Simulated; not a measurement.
# Plane spacings at the Pd(111) surface

A slab of four planes of Pd, cut to show its Pd(111) face. The atoms were relaxed with PBE. Deeper planes are drawn paler.

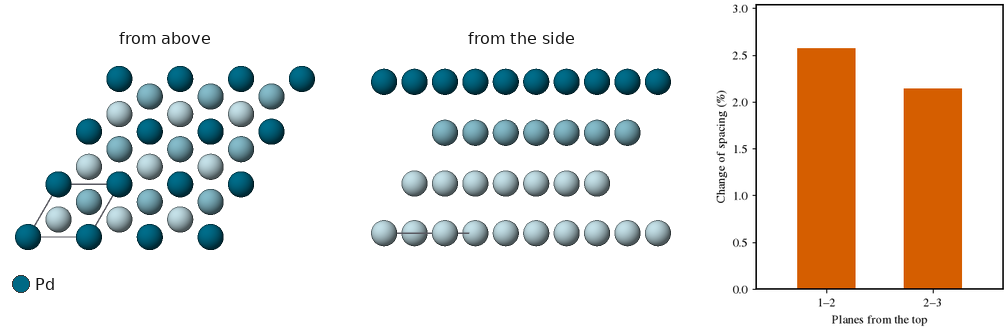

Before relaxing, all planes stood 2.246 Å apart, as in the crystal. The two lowest planes were held in place. The outermost spacing grows to 2.304 Å, by 2.6 %, and the one below it grows by 2.1 %. A surface atom has nine nearest neighbours, an atom inside the crystal twelve. The slab is thin and keeps the crystal's measured lattice constant in the plane, not the one that PBE would give, so the percentages describe this slab better than a thick crystal.

Measured cost: 9 s on 4 threads of Arm Neoverse V2, shared host (relaxation of atoms, PBE, Pd, 4 atoms, k-mesh 12×12×1, cutoff 420 eV).
